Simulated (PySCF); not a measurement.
# C6H13NO2Si: what the fields show

```xyz
23

C     3.0314    0.7383   -0.3472
C     2.7854   -0.6318    0.2719
C     1.4026   -1.1666   -0.0876
O     0.4194   -0.3835    0.5305
Si   -1.1311   -0.2118    0.1377
C    -1.4605    0.3265   -1.6576
C    -2.0654   -1.8354    0.3633
N    -2.6355   -2.8195    0.4994
O    -1.5757    0.8517    1.2694
C    -2.8525    1.3586    1.5124
H     2.2636    1.4329   -0.0176
H     3.0028    0.6756   -1.4330
H     4.0026    1.1253   -0.0492
H     2.8527   -0.5615    1.3582
H     3.5350   -1.3449   -0.0756
H     1.2660   -1.1537   -1.1751
H     1.2929   -2.2018    0.2571
H    -1.0579   -0.3841   -2.3747
H    -0.9943    1.2892   -1.8572
H    -2.5216    0.4273   -1.8702
H    -3.1933    1.9715    0.6745
H    -2.8006    1.9739    2.4105
H    -3.5708    0.5507    1.6700
```

Geometry: GFN2-xTB.

All numbers below come from PBE0/pcSseg-1, SCF density, gas phase, non-relativistic in PySCF.

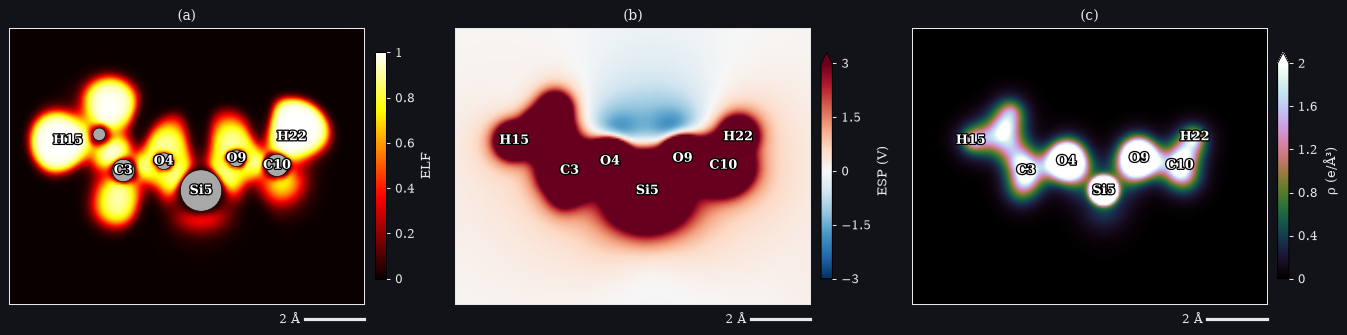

Figure 1. (a) electron localisation function; (b) electrostatic potential; (c) electron density on the plane of atoms Si5, O9 and C10. Grey discs cover the atomic cores in the ELF map.

**What does the map show?**

- The section cuts through C, O, Si and H sites.
- C–O (1.40 Å): the density is about 2.1 e/Å³ at the midpoint, with its minimum of 1.8 e/Å³ about 0.5 Å from C; the ELF peaks at about 0.90 between the atoms, as expected for a shared but strongly polarised pair.
- Si–O (1.61 Å): ρ at the midpoint is about 1.2 e/Å³; the ELF peaks at about 0.85 between the atoms (a polar covalent bond).
- C–H (1.09 Å): ρ is about 2.1 e/Å³ halfway; the ELF climbs to about 1 towards the hydrogen, as it does in any bond to H; a covalent bond by its length.
- The ELF also peaks beside O4 and O9, away from the bonds: lone-pair regions.
- In this plane, outside the dense part of the molecule, the potential is most negative (−1.8 V) near O9.

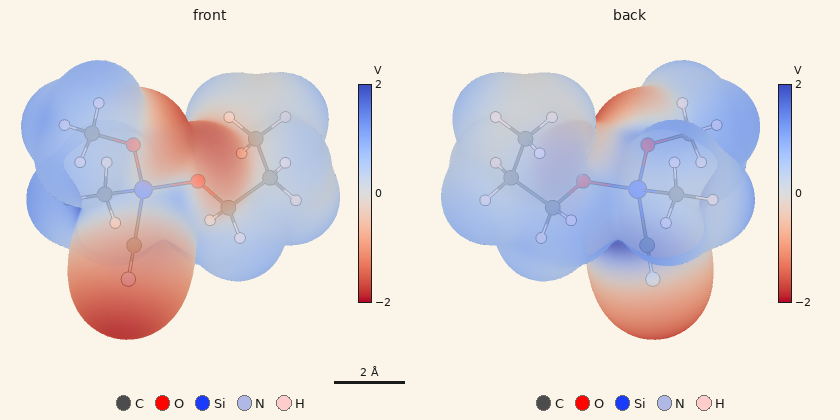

Figure 2. The molecular electrostatic potential painted on the density surface at 0.002 e/bohr³, seen from the front and from behind; the colour scale runs from red (negative) to blue (positive).

**Which sites attract a positive test charge, and which a negative one?**

A positive charge is drawn to the negative regions and a negative charge to the positive ones. The most negative region (about −1.8 V, or −42 kcal/mol for a unit charge) lies over N8, the most positive (about +1.7 V, or +39 kcal/mol for a unit charge) over Si5. N8 is a likely acceptor of a hydrogen bond.

Time and hardware: the PBE0/pcSseg-1 NMR shielding run behind this (23 atoms in its input) took 2 min of wall time on one thread (processor not recorded).
